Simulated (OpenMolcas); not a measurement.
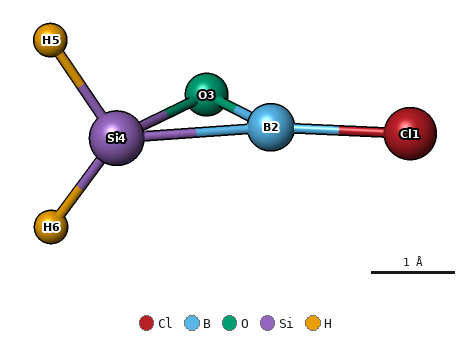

Figure 1. The structure as given in the input (ball-and-stick view, seen at a tilt; atoms are numbered from 1 in the order of the input).

**Energy and gradient calculation, with input and output: BSiH2ClO (part 1 of 2)**

The run: energy and gradient calculation of BSiH2ClO, SMILES ClB1O[SiH2]1. Method and program: RI-MP2/3-21G, RHF (OpenMolcas 26.06).

The geometry comes from this level: GFN2-xTB.

Input:
```
>>> EXPORT MOLCAS_PRINT=2

&GATEWAY
 Coord = mol.xyz
 Basis = 3-21G
 Group = NoSym
 RICD
 aCD

&SEWARD

&SCF
 Thresholds = 1e-05 0.01 0.01 0.1
 Iterations = 81
 Core
 PrOrbitals = 1 2

&MBPT2
 Frozen = 12
 Grdt

&ALASKA
```

File mol.xyz:
```
6

Cl    -0.120440    -2.687650     0.477090
B     -0.103780    -1.026170     0.157570
O     -1.017470    -0.199200    -0.342820
Si     0.450510     0.776260     0.016880
H      0.808540     1.356590    -1.269930
H     -0.017360     1.780180     0.961210
```

Machine: 1 thread of Arm Neoverse V2, 24 GiB of memory available, shared host.

Launched with:
```bash
export MOLCAS_MEM=800
pymolcas mol.inp > mol.log
```

Log:
```
--- Start Module: gateway ---

                                              &GATEWAY

                       available to each process: 800 MB of memory, 1 thread

++    Symmetry information:
      ---------------------

                    Character Table for C1

                             E
                    a        1  x, y, xy, Rz, z, xz, Ry, yz, Rx, I
--

++    Basis set information:
      ----------------------

      Basis set label: CL.3-21G.........

      Electronic valence basis set:
      ------------------
      Associated Effective Charge  17.000000 au
      Associated Actual Charge     17.000000 au
      Nuclear Model: Point charge

      Shell  nPrim  nBasis  Cartesian Spherical Contaminant
         s       9       4        X
         p       6       3        X

      Basis set label: B.3-21G.........

      Electronic valence basis set:
      ------------------
      Associated Effective Charge   5.000000 au
      Associated Actual Charge      5.000000 au
      Nuclear Model: Point charge

      Shell  nPrim  nBasis  Cartesian Spherical Contaminant
         s       6       3        X
         p       3       2        X

      Basis set label: O.3-21G.........

      Electronic valence basis set:
      ------------------
      Associated Effective Charge   8.000000 au
      Associated Actual Charge      8.000000 au
      Nuclear Model: Point charge

      Shell  nPrim  nBasis  Cartesian Spherical Contaminant
         s       6       3        X
         p       3       2        X

      Basis set label: SI.3-21G.........

      Electronic valence basis set:
      ------------------
      Associated Effective Charge  14.000000 au
      Associated Actual Charge     14.000000 au
      Nuclear Model: Point charge

      Shell  nPrim  nBasis  Cartesian Spherical Contaminant
         s       9       4        X
         p       6       3        X

      Basis set label: H.3-21G.........

      Electronic valence basis set:
      ------------------
      Associated Effective Charge   1.000000 au
      Associated Actual Charge      1.000000 au
      Nuclear Model: Point charge

      Shell  nPrim  nBasis  Cartesian Spherical Contaminant
         s       3       2        X
--

++    Molecular structure info:
      -------------------------

                    ************************************************
                    **** Cartesian Coordinates / bohr, angstrom ****
                    ************************************************

     Center  Label                x              y              z                     x              y              z
        1      CL1             -0.227599      -5.078922       0.901569             -0.120440      -2.687650       0.477090
        2      B2              -0.196116      -1.939180       0.297764             -0.103780      -1.026170       0.157570
        3      O3              -1.922740      -0.376433      -0.647836             -1.017470      -0.199200      -0.342820
        4      SI4              0.851341       1.466919       0.031899              0.450510       0.776260       0.016880
        5      H5               1.527919       2.563584      -2.399820              0.808540       1.356590      -1.269930
        6      H6              -0.032806       3.364053       1.816424             -0.017360       1.780180       0.961210

                    ***************************************
                    *    InterNuclear Distances / bohr    *
                    ***************************************

               1 CL1           2 B2            3 O3            4 SI4           5 H5            6 H6
    1 CL1      0.000000
    2 B2       3.197429        0.000000
    3 O3       5.233313        2.513477        0.000000
    4 SI4      6.690925        3.573424        3.399339        0.000000
    5 H5       8.508167        5.524865        4.860061        2.752033        0.000000
    6 H6       8.494630        5.518811        4.861652        2.750520        4.566544        0.000000

                    *******************************************
                    *    InterNuclear Distances / angstrom    *
                    *******************************************

               1 CL1           2 B2            3 O3            4 SI4           5 H5            6 H6
    1 CL1      0.000000
    2 B2       1.692007        0.000000
    3 O3       2.769350        1.330075        0.000000
    4 SI4      3.540685        1.890975        1.798853        0.000000
    5 H5       4.502328        2.923633        2.571834        1.456313        0.000000
    6 H6       4.495164        2.920429        2.572676        1.455513        2.416511        0.000000

                    **************************************
                    *    Valence Bond Angles / degree    *
                    **************************************
                          Atom centers                 Phi
                      5 H5       4 SI4      6 H6       112.18
--

            Nuclear Potential Energy            176.09064829 au

--- Stop Module: gateway /rc=_RC_ALL_IS_WELL_ ---

--- Start Module: seward ---

                                              &SEWARD

                       available to each process: 800 MB of memory, 1 thread

               SEWARD will generate:
                  Multipole Moment integrals up to order  2
                  Kinetic Energy integrals
                  Nuclear Attraction integrals (point charge)
                  One-Electron Hamiltonian integrals
                  Velocity integrals
                  Orbital angular momentum around ( -0.1691  -1.7176   0.2691 )
                  Velocity quadrupole around ( -0.1691  -1.7176   0.2691 )
                  RI decomposed two-electron repulsion integrals stored Cholesky style
                   - aCD auxiliary basis
                   - CD Threshold:   1.00E-04

                   Integrals are discarded if absolute value <: 1.00E-14
                   Integral cutoff threshold is set to       <: 1.00E-16

            Nuclear Potential Energy            176.09064829 au

      Basis set specifications :
      Symmetry species         a
      Basis functions           48

--- Stop Module: seward /rc=_RC_ALL_IS_WELL_ ---

--- Start Module: scf ---

                                                &SCF

                       available to each process: 800 MB of memory, 1 thread

++    Input section:
      --------------

      Header of the integral files:

      Cartesian coordinates in angstrom:
      -----------------------------------------------------
      No.  Label        X            Y            Z
      -----------------------------------------------------
       1   CL1       -0.12044000  -2.68765000   0.47709000
       2   B2        -0.10378000  -1.02617000   0.15757000
       3   O3        -1.01747000  -0.19920000  -0.34282000
       4   SI4        0.45051000   0.77626000   0.01688000
       5   H5         0.80854000   1.35659000  -1.26993000
       6   H6        -0.01736000   1.78018000   0.96121000
      -----------------------------------------------------
      Nuclear repulsion energy =  176.09064829
--

++    Orbital specifications:
      -----------------------

      Symmetry species               1
                                     a
      Frozen orbitals                0
      Aufbau                        23
      Start temperature = 0.500
      End temperature   = 0.010
      Temperature Factor= 0.460
      Deleted orbitals               0
      Total number of orbitals      48
      Number of basis functions     48
--

      Molecular charge                           0.000

++    Optimization specifications:
      ----------------------------

      SCF Algorithm: LK-RI/DF
      LK screening threshold:                     4.50E-02
      Local-Exchange (LK) algorithm.
       - the density matrix is decomposed
      The actual AO density is used
      Number of density matrices in core                 5
      Maximum number of NDDO SCF iterations             81
      Maximum number of HF SCF iterations               81
      Threshold for SCF energy change             1.00E-05
      Threshold for density matrix                1.00E-02
      Threshold for Fock matrix                   1.00E-02
      Threshold for linear dependence             1.00E-09
      Threshold at which DIIS is turned on        1.50E-01
      Maximum depth in the DIIS procedure                5
      Maximum depth in the BFGS Hessian update          30
      Threshold at which QNR/C2DIIS is turned on  7.50E-02
      Threshold for Norm(delta) (QNR/C2DIIS)      1.00E-01
      All orbitals punched on: SCFORB
--

      Starting vectors from core diagonalization

++ Convergence information
                                   SCF        iterations: Energy and convergence statistics

Iter     Tot. SCF        One-elec.       Two-elec.     Energy      Max Dij or  Max Fij      DNorm      TNorm      AccCon     Time
         Energy          Energy          Energy        Change      Delta Norm                                                in Sec.
   1  -823.303163212 -1572.570717109   573.176905607   0.00E+00    3.91E-01*   2.01E+00*    1.85E+01   1.59E+02   None         0.
   2  -809.796271657 -1443.046900491   457.159980545   1.35E+01*   4.34E-01*   7.26E-01*    7.43E+01   1.39E+02   EDIIS        0.
   3  -842.840543799 -1514.079169326   495.147977238  -3.30E+01*   3.66E-01*   2.88E-01*    1.60E+01   1.48E+02   EDIIS        0.
   4  -843.369382419 -1516.446690794   496.986660086  -5.29E-01*   2.16E-01*   2.74E-01*    9.51E+00   1.48E+02   EDIIS        0.
   5  -844.773389016 -1519.820772527   498.956735222  -1.40E+00*   2.00E-01*   2.03E-01*    9.72E+00   1.49E+02   EDIIS        0.
   6  -844.841908924 -1518.772604325   497.840047110  -6.85E-02*   1.40E-01*   6.24E-02*    9.42E+00   1.49E+02   EDIIS        0.
   7  -844.865931985 -1518.451786138   497.495205863  -2.40E-02*   5.60E-02*   4.88E-02*    9.51E+00   1.48E+02   EDIIS        0.
   8  -844.875395766 -1519.021076046   498.055031990  -9.46E-03*   3.38E-02*   2.36E-02*    9.44E+00   1.49E+02   EDIIS        0.

       Fermi aufbau procedure completed!
      nOcc=   23

   9  -844.876894348 -1518.638270615   497.670727977  -1.50E-03*   2.36E-03    1.00E-02*    9.47E+00   1.48E+02   c2DIIS       0.
  10  -844.877865358 -1518.792852567   497.824338919  -9.71E-04*   1.18E-03    2.57E-04     9.45E+00   1.49E+02   QNRc2DIIS    0.
  11  -844.877868241 -1518.788759292   497.820242762  -2.88E-06    1.10E-03    2.04E-04     9.45E+00   1.49E+02   QNRc2DIIS    0.

       Convergence after  11 Iterations
--

 *****************************************************************************************************************************
 *                                             SCF/KS-DFT Program, Final results                                             *
 *                                                       Final Results                                                       *
 *****************************************************************************************************************************

::    Total SCF energy                               -844.8778682409
      One-electron energy                           -1518.7887592921
      Two-electron energy                             497.8202427616
      Nuclear repulsion energy                        176.0906482896
      Kinetic energy (interpolated)                   844.2278511233
      Virial theorem                                    1.0007699546
      Total spin, S(S+1)                                0.0000000000
      Total spin, S                                     0.0000000000
      Max non-diagonal density matrix element           0.0009669606
      Max non-diagonal Fock matrix element              0.0001328364

      All orbitals with orbital energies smaller than  E(LUMO)+0.5 are printed

++    Molecular orbitals:
      -------------------

      Title: SCF orbitals

      Molecular orbitals for symmetry species 1: a

      Basis set list:
        1 CL1    1s                 11 CL1    2pz                21 B2     2pz                31 O3     *pz                41 SI4    *py
        2 CL1    2s                 12 CL1    3pz                22 B2     *pz                32 SI4    1s                 42 SI4    2pz
        3 CL1    3s                 13 CL1    *pz                23 O3     1s                 33 SI4    2s                 43 SI4    3pz
        4 CL1    *s                 14 B2     1s                 24 O3     2s                 34 SI4    3s                 44 SI4    *pz
        5 CL1    2px                15 B2     2s                 25 O3     *s                 35 SI4    *s                 45 H5     1s
        6 CL1    3px                16 B2     *s                 26 O3     2px                36 SI4    2px                46 H5     *s
        7 CL1    *px                17 B2     2px                27 O3     *px                37 SI4    3px                47 H6     1s
        8 CL1    2py                18 B2     *px                28 O3     2py                38 SI4    *px                48 H6     *s
        9 CL1    3py                19 B2     2py                29 O3     *py                39 SI4    2py
       10 CL1    *py                20 B2     *py                30 O3     2pz                40 SI4    3py

  Index Energy  Occupation Coefficients ...

    1 -104.1185    2.0000          1 CL1    1s     ( 0.986),

    2  -68.3441    2.0000         32 SI4    1s     ( 0.988),

    3  -20.4920    2.0000         23 O3     1s     ( 0.984),

    4  -10.5158    2.0000          2 CL1    2s     ( 0.982),

    5   -7.9787    2.0000          8 CL1    2py    ( 0.956),
```

Cost: the OpenMolcas run behind this (6 atoms in its input) needed 2.4 s on one thread of Arm Neoverse V2. The machine was shared with other jobs, which can slow a run.
